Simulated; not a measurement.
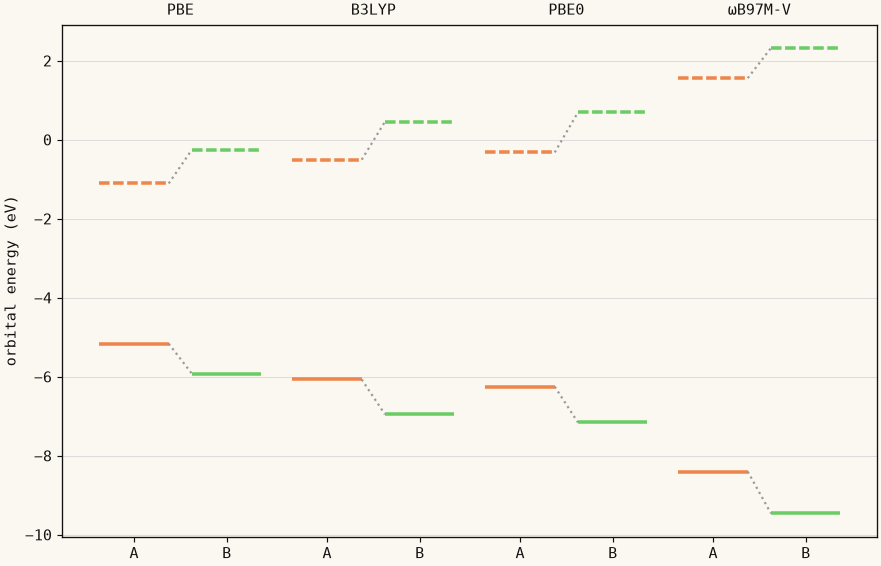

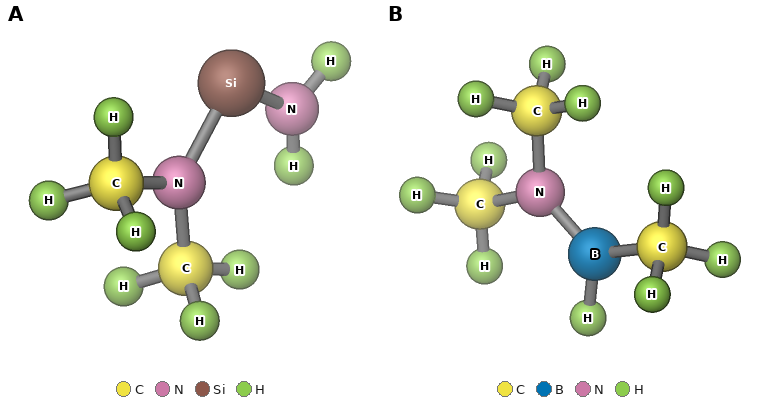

One change: A, C₂H₈N₂Si (SMILES CN(C)[Si]N), becomes B, C₃H₁₀BN (SMILES CBN(C)C). SiNH₂ (bound through Si) on N is replaced by CH₄B (bound through B). HOMO (solid) and LUMO (dashed) computed in def2-TZVPP at PBE0-D4/def2-TZVP geometries, both minima by their frequencies, gas phase. Empty levels above zero depend strongly on the basis.

What does the change do to HOMO and LUMO?

Answer. PBE: the HOMO falls by 0.76 eV, the LUMO rises by 0.85 eV, and the separation goes from 4.06 to 5.67 eV. B3LYP: the HOMO falls by 0.88 eV, the LUMO rises by 0.96 eV, and the separation goes from 5.57 to 7.41 eV. PBE0: the HOMO falls by 0.91 eV, the LUMO rises by 1.01 eV, and the separation goes from 5.93 to 7.85 eV. ωB97M-V: the HOMO falls by 1.06 eV, the LUMO rises by 0.76 eV, and the separation goes from 9.96 to 11.78 eV.

Do the functionals agree on the effect?

Answer. They agree on the direction for both levels; the HOMO shift lies between −1.06 and −0.76 eV and the LUMO shift between 0.76 and 1.01 eV, while the separations themselves differ by up to 6.1 eV between functionals.

Known limits of this run: one conformer of each flexible molecule.
